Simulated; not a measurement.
## Pd(100) / 4 layers Cr(100) / Pd(100): conductance against the smearing width

Aim: how far does the smearing width move the conductance of Pd(100) / 4 layers Cr(100) / Pd(100), and what does each rung cost?

Method: plane-wave DFT, PBE, PAW files; ballistic transport by layer matching (Landauer), zero bias.

## 1. Starting point

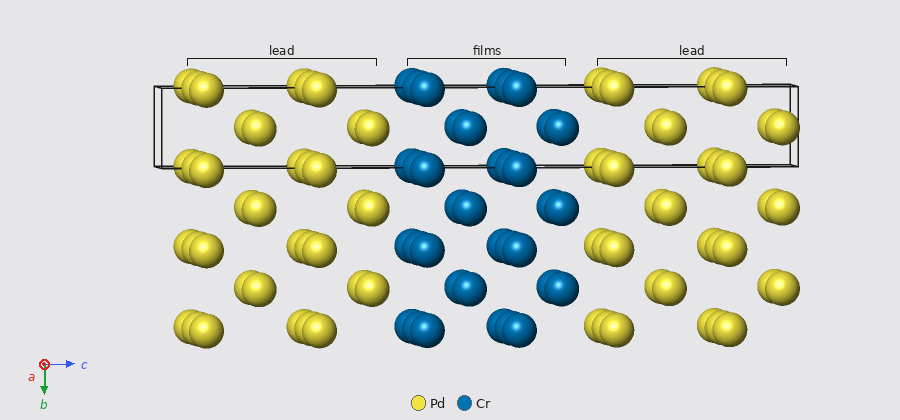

The starting structure, seen from the side, with the c axis across the page (palladium yellow, chromium blue). 2×3×1 cells are drawn. Some periodic images of atoms are drawn too.

The cell holds 12 atoms: 8 Pd and 4 Cr. Cell: a = 2.751 Å, b = 2.751 Å, c = 21.900 Å, α = 90.0°, β = 90.0°, γ = 90.0°. It derives from Pd and Cr. Regions: lead, 8 atoms (8 Pd); films, 4 atoms (4 Cr). The structure is stacked along c, and the current runs across the ab planes.

## 2. Rung 1

This rung of a ladder sets the smearing width to 0.4 eV, coarser than advised. Energies from -0.27 to 0.27 eV in steps of 0.036 eV cover the slope of the Fermi function at 300 K, so the program can form a conductance.

input.yaml

```yaml
crystal:
  lattice:
    - [2.7505039575, 0.0, 0.0]
    - [0.0, 2.7505039575, 0.0]
    - [0.0, 0.0, 21.900028959]
  atoms:
    - { symbol: Pd, position: [0.0, 0.0, 0.0444040509] }
    - { symbol: Pd, position: [0.5, 0.5, 0.1332121526] }
    - { symbol: Pd, position: [0.0, 0.0, 0.2220202544] }
    - { symbol: Pd, position: [0.5, 0.5, 0.3108283561] }
    - { symbol: Cr, position: [0.0, 0.0, 0.3914243052] }
    - { symbol: Cr, position: [0.5, 0.5, 0.4638081017] }
    - { symbol: Cr, position: [0.0, 0.0, 0.5361918983] }
    - { symbol: Cr, position: [0.5, 0.5, 0.6085756948] }
    - { symbol: Pd, position: [0.0, 0.0, 0.6891716439] }
    - { symbol: Pd, position: [0.5, 0.5, 0.7779797456] }
    - { symbol: Pd, position: [0.0, 0.0, 0.8667878474] }
    - { symbol: Pd, position: [0.5, 0.5, 0.9555959491] }
kpoints:
  mp_grid: { grid: [11, 11, 2] }
hamiltonian:
  xc: pbe
scf:
  occupations: { method: fermi_dirac, width: 0.4 }
output:
  transmission:
    leads: [[0, 1]]
    kmesh: [18, 18]
    e_range: [-0.27, 0.27]
    de: 0.036
```

The run is started by

```bash
$ dft run input.yaml --threads 4 --pin off --max-ram 8192MiB --backend cpu --events-out ev --progress --plain --runs-dir out
```

Numbers of over 12 decimals in the logs are rounded to 6 here.

What it wrote:

```text
band count auto-derived: 130 (N_el = 200.0; filled up to band 100; 120 by the electrons, moments and atoms)
Engine: dft, aarch64-unknown-linux-gnu
Pseudopotentials: kind: paw
Pseudopotential: Pd, paw, valence charge 18, recommended cutoff 420 eV (normal), Pd.paw
Pseudopotential: Cr, paw, valence charge 14, recommended cutoff 420 eV (normal), Cr.paw
Functional definition: PBE
  parameter kappa = 0.804
  parameter beta = 0.066725
  exchange = pbe_x(kappa = kappa, mu = beta*pi^2/3)
  correlation = pbe_c(beta = beta)
Crystal: 12 atoms, lattice volume = 165.680 Å³
Basis set: ecut = 420 eV, 3293 PW (Γ)
Bands: 130, of which v1, the nominal top of the filled ones, is band 100 counted from 1 (99 counted from 0)
Symmetry: 16 space group operations
Space group: P4/nmm (ITA 129), of the structure as read, at distance tolerance 5.5e-5 Å
k-points: 42 of 242
Non-local potential: Pd, projectors of the file, l = 0: 2, l = 1: 2, l = 2: 2, l = 3: 1
Non-local potential: Cr, projectors of the file, l = 0: 3, l = 1: 2, l = 2: 3, l = 3: 1
PAW form: soft (Blöchl's): semilocal exchange-correlation on the pseudo side does not see the compensation charge
PAW one-centre angular grid: Pd, 590 points (default); XC on 64 Gauss nodes
PAW one-centre angular grid: Cr, 590 points (default); XC on 64 Gauss nodes
Initial density: superposition of atomic densities (neutral atoms: chi_scale 0, normalization atom), corrected by the library's trained network
Initial wavefunctions: pseudopotential atomic-orbital guess
Functional: x = pbe(κ = 0.804, μ = 0.219515), c = pbe(β = 0.066725)
SCF iter   1: F=—  HF=-69297.919837 eV  |F-HF|=—  |Δ(HF+E_count)|=         —  Δρ=7.97e-2  dr2=2.23e2  ethr=1.77e-3  ⟨swp⟩=4.9  Hψ=17327  notcnv=0
preconditioner: auto → Kerker (q_TF=auto, 2.815 Å⁻¹)  [metal: Δε(μ)=0.004 eV  Ē_g=7.684 eV  σ=0.400 eV  W_gap=0.00  n_scr=62 (ndim 8)  ℏωp=29.4 eV  f_vac=0.000  D(μ)=16.88/eV (n_scr^D=204)]
SCF iter   2: F=—  HF=-69297.294053 eV  |F-HF|=—  |Δ(HF+E_count)|=   6.26e-1  Δρ=3.61e-2  dr2=6.94e1  ethr=1.77e-3  ⟨swp⟩=1.0  Hψ=6300  notcnv=0
SCF iter   3: F=—  HF=-69297.004752 eV  |F-HF|=—  |Δ(HF+E_count)|=   2.89e-1  Δρ=9.43e-3  dr2=7.59e0  ethr=1.77e-3  ⟨swp⟩=1.0  Hψ=5432  notcnv=0
SCF iter   4: F=—  HF=-69296.963760 eV  |F-HF|=—  |Δ(HF+E_count)|=   4.10e-2  Δρ=1.83e-3  dr2=1.27e-1  ethr=1.77e-3  ⟨swp⟩=1.0  Hψ=6260  notcnv=0
SCF iter   5: F=—  HF=-69296.960586 eV  |F-HF|=—  |Δ(HF+E_count)|=   3.17e-3  Δρ=6.15e-4  dr2=3.14e-3  ethr=6.35e-5  ⟨swp⟩=1.0  Hψ=5474  notcnv=0
SCF iter   6: F=—  HF=-69296.960406 eV  |F-HF|=—  |Δ(HF+E_count)|=   1.80e-4  Δρ=2.10e-4  dr2=1.47e-3  ethr=1.57e-6  ⟨swp⟩=1.0  Hψ=5434  notcnv=0
SCF iter   7: F=—  HF=-69296.960371 eV  |F-HF|=—  |Δ(HF+E_count)|=   3.45e-5  Δρ=7.49e-5  dr2=1.43e-4  ethr=7.37e-7  ⟨swp⟩=1.0  Hψ=5434  notcnv=0
SCF iter   8: F=—  HF=-69296.960358 eV  |F-HF|=—  |Δ(HF+E_count)|=   1.37e-5  Δρ=2.47e-5  dr2=1.28e-5  ethr=7.16e-8  ⟨swp⟩=1.0  Hψ=5434  notcnv=0
SCF iter   9: F=—  HF=-69296.960354 eV  |F-HF|=—  |Δ(HF+E_count)|=   3.36e-6  Δρ=1.03e-5  dr2=6.57e-7  ethr=6.38e-9  ⟨swp⟩=1.0  Hψ=5438  notcnv=0
SCF iter  10: F=-69296.960354 eV  HF=-69296.960354 eV  |F-HF|=3.54e-8  |Δ(HF+E_count)|=   3.98e-8  Δρ=2.73e-6  dr2=4.11e-8  ethr=5.00e-11  ⟨swp⟩=4.2  Hψ=12266  notcnv=0
the search or the solves at the SCF's close seem to have found levels that the self-consistency loop had missed (the run counts 1). By its estimate they hold under 1e-12 electrons; where the run keeps them, the occupations were computed again with them
SCF 1 converged in 10 iterations: F = -69296.960354 eV  dr2 = 4.11e-8
  greatest PAW one-centre occupation: 1.000 electrons in one spin orbital (limit 2), on the Cr atom at site 6 (counted from 0), in its partial waves of l = 0
transmission: 184 of 1815 steps passed
transmission: 363 of 1815 steps passed
[...]
transmission: 1815 of 1815 steps passed
SCF converged after 10 iterations
Free energy (F): -69296.960354 eV
Harris-Foulkes:  -69296.960354 eV  (|F-HF|=3.54e-8)
Internal energy: -69289.486432 eV  (E = F + TS)
E sigma→0 (E₀):  -69293.223393 eV
Entropy (-TS):   -7.473923 eV (-622.827 meV/atom)
Fermi energy:    19.788187 eV
--- Per-component energies (eV) ---
  E_band       = -1698.604226
  E_kinetic    = 5485.505483
  E_local      = -19007.477462  (includes V_loc(G=0)·N_el)
  E_nonlocal   = 2052.779513
  E_hartree    = 7886.218550
  E_xc         = -1910.831562
  E_vxc        = -2409.481232  (∫ρ·V_xc dr)
  E_paw        = -34781.188871  (= ΣΔE_a)
  E_vpaw       = -3592.368335  (= ΣTr[D̂ρ^β])
  E_aug_tail   = 0.003383  (compensation charges beyond the density's cutoff)
  E_ewald      = -29014.495465
  E_smearing   = -7.473923  (= −TS)
  E_closure    = -0.000000  (closes the sum)
  Σ components = -69296.960354   (vs F -69296.960354, Δ=0.00e0)
--- Band table (eV; the first three rows and the last of 42) ---
  k-point 0: bands = [... 96 lower, 19.2384, 19.2509, 19.2509, 19.3864, 19.5143, 19.5682, 19.5682, 19.8795, ... 26 higher]
  k-point 1: bands = [... 96 lower, 19.1449, 19.1449, 19.2388, 19.3863, 19.4187, 19.6210, 19.6210, 19.8566, ... 26 higher]
  k-point 2: bands = [... 96 lower, 19.1588, 19.1813, 19.1918, 19.3172, 19.4083, 19.5909, 19.6091, 19.6937, ... 26 higher]
  k-point 41: bands = [... 96 lower, 19.7031, 19.7128, 20.9863, 21.0777, 21.1011, 21.1812, 21.4445, 21.5225, ... 26 higher]
--- Transmission ---
  basis      : 69 plane waves across, 33 finite elements along
  points     : 55, standing for a mesh of 18 x 18
  filling    : by the input's occupations and mesh, since the crystals that have channels conduct as metals do. If one of these is a semiconductor, that mesh has misplaced its level
  energies   : 16 from -0.270000 to 0.270000 eV about the Fermi level, 0.036000 eV apart; the leads are filled to 0.000000 eV, and channels, transmission and decay are at 0.018000 eV
  crystal 0  : Pd1, at the sites [0, 1], period 1.9449 Å, over 15.56 Å; its Hamiltonian steps by up to 0.8 meV
    offset         : up to 0.0000 Å between an atom of the period and one for which it stands
    filled         : the energies don't show the level at which it is neutral, so that its conductances can be far off (widen output.transmission.e_range or lay more layers, and without a second SCF fill by fermi_dirac at their temperature on more k-points)
    channels       : 6.450617e-1 a spin
    conductance    : 7.5180e14 S/m² at 300 K; may be off by some 0.0 % by where its bands' edges are placed, 12.8 % from the k-mesh
    slowest decay  : 0.0220 /Å at (0.5000, 0.5000)
  junction   : crystal 0 to crystal 0, 0.70 to 20.65 Å
    transmission   : 2.899333e-1 a spin
    conductance    : 3.0297e14 S/m² at 300 K (2.6867e14 on every other point, 3.0315e14 on every other energy)
    error estimate : 0.1 % from the energy spacing and 0.0 % from band edges of the leads and from resonances (wavevectors taken as independent; lower de), 18.2 % from the k-mesh, 0.9 % from the steps of its leads' Hamiltonians or their offsets (lay more layers)
    resistance     : 1.9706e-3 Ω µm² beyond half of each lead's own
```

Elapsed: 46 s, on 4 threads of Arm Neoverse V1, shared host; peak memory 1.1 GiB; 2.8 min of CPU time.

Reading the cycles: dr2 is the Hartree energy of the density residual (eV), the measure of convergence; HF is the Harris–Foulkes estimate of the energy, which meets the free energy F at convergence.

The run finished; it serves as a test, and its numbers are not taken as the result.

## 3. Rung 2

This rung of a ladder sets the smearing width to 0.2 eV, coarser than advised.

input.yaml: that of step 2 with these lines changed.

```diff
@@ -23,3 +23,3 @@
 scf:
-  occupations: { method: fermi_dirac, width: 0.4 }
+  occupations: { method: fermi_dirac, width: 0.2 }
 output:
```

What it wrote:

```text
[...]
Crystal: 12 atoms, lattice volume = 165.680 Å³
Basis set: ecut = 420 eV, 3293 PW (Γ)
Bands: 123, of which v1, the nominal top of the filled ones, is band 100 counted from 1 (99 counted from 0)
Symmetry: 16 space group operations
[...]
k-points: 42 of 242
[...]
SCF iter   1: F=—  HF=-69294.518124 eV  |F-HF|=—  |Δ(HF+E_count)|=         —  Δρ=5.92e-2  dr2=1.37e2  ethr=1.77e-3  ⟨swp⟩=5.0  Hψ=17288  notcnv=0  defer=12
[...]
SCF iter  11: F=-69294.022654 eV  HF=-69294.022654 eV  |F-HF|=7.54e-9  |Δ(HF+E_count)|=   1.19e-9  Δρ=7.17e-7  dr2=7.75e-9  ethr=5.00e-11  ⟨swp⟩=2.0  Hψ=7673  notcnv=0
SCF 1 converged in 11 iterations: F = -69294.022654 eV  dr2 = 7.75e-9
[...]
transmission: 184 of 1815 steps passed
transmission: 363 of 1815 steps passed
[...]
transmission: 1815 of 1815 steps passed
SCF converged after 11 iterations
Free energy (F): -69294.022654 eV
[...]
Internal energy: -69291.898391 eV  (E = F + TS)
E sigma→0 (E₀):  -69292.960523 eV
Entropy (-TS):   -2.124263 eV (-177.022 meV/atom)
Fermi energy:    19.666304 eV
[...]
--- Band table (eV; the first three rows and the last of 42) ---
  k-point 0: bands = [... 96 lower, 19.2582, 19.2582, 19.3223, 19.4693, 19.5012, 19.5626, 19.5626, 19.7676, ... 19 higher]
  k-point 1: bands = [... 96 lower, 19.1579, 19.1579, 19.3230, 19.3852, 19.4690, 19.6912, 19.6912, 19.7198, ... 19 higher]
  k-point 2: bands = [... 96 lower, 19.1643, 19.2014, 19.2095, 19.2456, 19.4717, 19.4800, 19.5130, 19.7156, ... 19 higher]
  k-point 41: bands = [... 96 lower, 19.7864, 19.7935, 20.8892, 20.8972, 20.9244, 21.0608, 21.2838, 21.3385, ... 19 higher]
--- Transmission ---
  basis      : 69 plane waves across, 33 finite elements along
  points     : 55, standing for a mesh of 18 x 18
[...]
filled         : 96.8 meV over the level at which it is neutral
    channels       : 1.175926e0 a spin
[...]
slowest decay  : 0.0582 /Å at (0.4444, 0.0000)
  junction   : crystal 0 to crystal 0, 0.70 to 20.65 Å
    transmission   : 4.289227e-1 a spin
[...]
resistance     : 1.7732e-3 Ω µm² beyond half of each lead's own
```

Elapsed: 50 s, on 4 threads; peak memory 1 GiB; 3 min of CPU time.

The run finished; it serves as a test, and its numbers are not taken as the result.

## 4. Rung 3

This rung of a ladder sets the smearing width to 0.1 eV.

input.yaml: that of step 3 with these lines changed.

```diff
@@ -23,3 +23,3 @@
 scf:
-  occupations: { method: fermi_dirac, width: 0.2 }
+  occupations: { method: fermi_dirac, width: 0.1 }
 output:
```

What it wrote:

```text
[...]
Crystal: 12 atoms, lattice volume = 165.680 Å³
Basis set: ecut = 420 eV, 3293 PW (Γ)
Bands: 120, of which v1, the nominal top of the filled ones, is band 100 counted from 1 (99 counted from 0)
Symmetry: 16 space group operations
[...]
k-points: 42 of 242
[...]
SCF iter   1: F=—  HF=-69293.562416 eV  |F-HF|=—  |Δ(HF+E_count)|=         —  Δρ=5.50e-2  dr2=1.20e2  ethr=1.77e-3  ⟨swp⟩=4.9  Hψ=16884  notcnv=0  defer=20
[...]
SCF iter  10: F=-69293.173493 eV  HF=-69293.173493 eV  |F-HF|=8.08e-8  |Δ(HF+E_count)|=   4.56e-8  Δρ=3.04e-6  dr2=8.67e-8  ethr=5.00e-11  ⟨swp⟩=4.7  Hψ=10270  notcnv=0
SCF 1 converged in 10 iterations: F = -69293.173493 eV  dr2 = 8.67e-8
[...]
transmission: 184 of 1815 steps passed
transmission: 363 of 1815 steps passed
[...]
transmission: 1815 of 1815 steps passed
SCF converged after 10 iterations
Free energy (F): -69293.173493 eV
[...]
Internal energy: -69292.546164 eV  (E = F + TS)
E sigma→0 (E₀):  -69292.859829 eV
Entropy (-TS):   -0.627329 eV (-52.277 meV/atom)
Fermi energy:    19.620960 eV
[...]
--- Band table (eV; the first three rows and the last of 42) ---
  k-point 0: bands = [... 96 lower, 19.2785, 19.2785, 19.3558, 19.4991, 19.4999, 19.5342, 19.5342, 19.6920, ... 16 higher]
  k-point 1: bands = [... 96 lower, 19.1739, 19.1739, 19.3567, 19.3761, 19.4994, 19.6755, 19.6755, 19.6920, ... 16 higher]
  k-point 2: bands = [... 96 lower, 19.1061, 19.2164, 19.2182, 19.2768, 19.4238, 19.4772, 19.5069, 19.7401, ... 16 higher]
  k-point 41: bands = [... 96 lower, 19.8192, 19.8264, 20.8339, 20.8456, 20.8714, 21.0176, 21.2223, 21.2639, ... 16 higher]
--- Transmission ---
  basis      : 69 plane waves across, 33 finite elements along
  points     : 55, standing for a mesh of 18 x 18
[...]
filled         : 32.0 meV over the level at which it is neutral
    channels       : 1.447531e0 a spin
[...]
slowest decay  : 0.0499 /Å at (0.5000, 0.0000)
  junction   : crystal 0 to crystal 0, 0.70 to 20.65 Å
    transmission   : 4.514595e-1 a spin
[...]
resistance     : 1.7104e-3 Ω µm² beyond half of each lead's own
```

Wall time 52 s (4 threads); peak memory 1 GiB; 3.1 min of CPU time.

This run has no spin polarisation, although Cr can carry a moment.

This step gave:

```yaml
free_energy: -69293.1735 eV
energy_at_zero_smearing: -69292.8598 eV
fermi_energy: 19.62 eV
cell_area: 7.565 Å²
step_of_the_lead_s_potential: 24.1 meV
ballistic_conductance_of_the_lead: 1.59e15 S/m²
estimated_errors_of_the_lead_s_conductance: 0, 11.2, 10.5 % (band edges, k-mesh, distance from neutral)
lead_conductance_per_cell: 1.555 G₀
conductance_of_the_junction: 4.28e14 S/m²
junction_conductance_per_cell: 0.4176 G₀
estimated_errors_of_the_junction_s_conductance: 0.7, 1.7, 13.8, 30.9, 1.3 % (energy step, band edges, k-mesh, leads' steps, distance from neutral)
area_resistance_that_the_stack_adds_contact_term_taken_off_spin_by_spin: 1.710 fΩ m²
```

Per spin. The transmission, zone mean by energy, zero at the Fermi level:

```
energy (eV)  transmission, zone mean
     -0.270                    0.512
     -0.234                    0.496
     -0.198                    0.502
     -0.162                    0.500
     -0.126                    0.488
     -0.090                    0.449
     -0.054                    0.437
     -0.018                    0.405
      0.018                    0.451
      0.054                    0.384
      0.090                    0.376
      0.126                    0.375
      0.162                    0.360
      0.198                    0.334
      0.234                    0.337
      0.270                    0.339
```

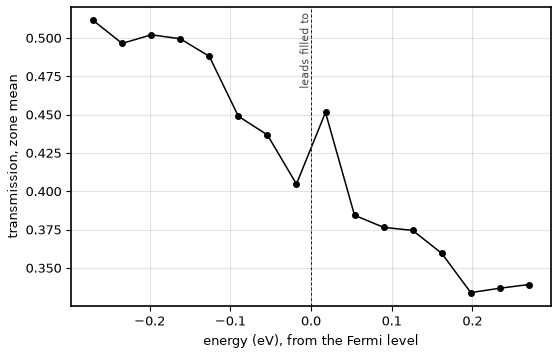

Transmission, zone mean, plotted against energy.

The lead's potential steps by 24 meV from period to period, small in itself. The program estimates the junction's conductance to 14 % from the k-mesh, 1.3 % from the leads' distance from neutral and 31 % from their steps; more lead layers would test the latter.

## 5. Rung 4

This rung of a ladder sets the smearing width to 0.05 eV.

input.yaml: that of step 4 with these lines changed.

```diff
@@ -23,3 +23,3 @@
 scf:
-  occupations: { method: fermi_dirac, width: 0.1 }
+  occupations: { method: fermi_dirac, width: 0.05 }
 output:
```

What it wrote:

```text
[...]
Crystal: 12 atoms, lattice volume = 165.680 Å³
Basis set: ecut = 420 eV, 3293 PW (Γ)
Bands: 120, of which v1, the nominal top of the filled ones, is band 100 counted from 1 (99 counted from 0)
Symmetry: 16 space group operations
[...]
k-points: 42 of 242
[...]
--- Transmission ---
  basis      : 69 plane waves across, 33 finite elements along
  points     : 55, standing for a mesh of 18 x 18
[...]
filled         : 10.1 meV over the level at which it is neutral
    channels       : 1.645062e0 a spin
[...]
slowest decay  : 0.0415 /Å at (0.5000, 0.0000)
  junction   : crystal 0 to crystal 0, 0.70 to 20.65 Å
    transmission   : 4.583755e-1 a spin
[...]
resistance     : 1.6481e-3 Ω µm² beyond half of each lead's own
[key lines of the parts left out:]
SCF converged after 10 iterations
Free energy (F): -69292.922544 eV
Fermi energy:    19.602346 eV
```

Elapsed: 51 s, on 4 threads; peak memory 1 GiB; 3 min of CPU time.

This step gave:

| Quantity | Value |
| --- | --- |
| free energy | -69292.9225 eV |
| energy at zero smearing | -69292.8310 eV |
| Fermi energy | 19.60 eV |
| step of the lead's potential | 31.5 meV |
| ballistic conductance of the lead | 1.71e15 S/m² |
| estimated errors of the lead's conductance | 0, 11.2, 3.1 % (band edges, k-mesh, distance from neutral) |
| lead conductance per cell | 1.668 G₀ |
| conductance of the junction | 4.48e14 S/m² |
| junction conductance per cell | 0.4371 G₀ |
| estimated errors of the junction's conductance | 0.5, 0.1, 13.1, 44.3, 0.8 % (energy step, band edges, k-mesh, leads' steps, distance from neutral) |
| area resistance that the stack adds (contact term taken off, spin by spin) | 1.648 fΩ m² |

The conductance of the junction is 4.5e14 S/m², 4.7 % over the 4.3e14 S/m² of the last finished run, within the error estimates, leads' steps apart, of 14 and 13 %. The estimate from the leads' steps, 44 %, is larger still.

(Continued in part 2 of 2.)

[Logs are printed without paths, hosts, clocks, repeated set-up lines and the standing remarks that a program may print on its own settings, such as how far it seeks lower states.]

[Hosts, paths, dates, database ids (printed as entryN), source tags and the programs' standing remarks are cut or masked in the printed files.]
